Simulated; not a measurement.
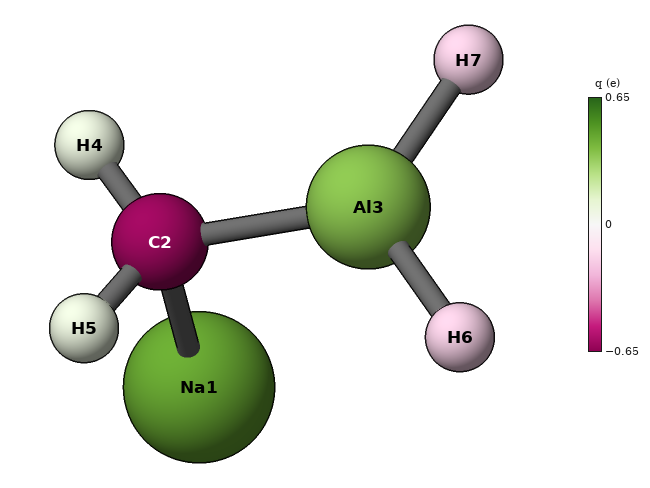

Atoms are coloured by their Mulliken charges. The geometry was computed by an optimisation with PBE-D4/def2-SVP. No frequency run is at hand to confirm it as a minimum. Properties computed with RKS PBE-D4/def2-SVP.

List the Mulliken charges.

```json
{"atom": "Na1", "value (e)": "0.44"}
{"atom": "C2", "value (e)": "−0.60"}
{"atom": "Al3", "value (e)": "0.36"}
{"atom": "H4", "value (e)": "0.07"}
{"atom": "H5", "value (e)": "0.07"}
{"atom": "H6", "value (e)": "−0.17"}
{"atom": "H7", "value (e)": "−0.17"}
```

Mulliken values depend strongly on the basis set and can even reverse the polarity of a bond.

Timing: the run behind this (7 atoms in its input) took 29 s of wall time on 2 threads of Intel Xeon Platinum 8488C. The host was shared, so the time is rough. The program was a development build.
